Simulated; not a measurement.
# Ti₂CF₂ MXene monolayer from above and from the side

Ti₂CF₂ MXene monolayer; a = 3.030 Å in the plane. Cell and atoms were relaxed with PBE with D3(BJ) dispersion.

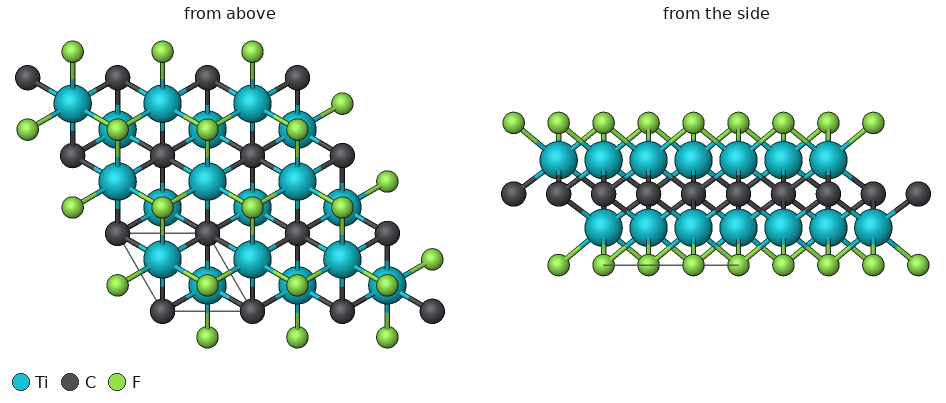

From bottom to top the planes hold F, Ti, C, Ti, F, and the layer measures 4.79 Å from the lowest to the highest nuclei. Around each Ti lie three C and three F, at the corners of an octahedron, 2.09–2.15 Å away. Seen from above, the upper and lower neighbours of Ti show at different places, turned by about 60°, which tells the octahedron from a prism.
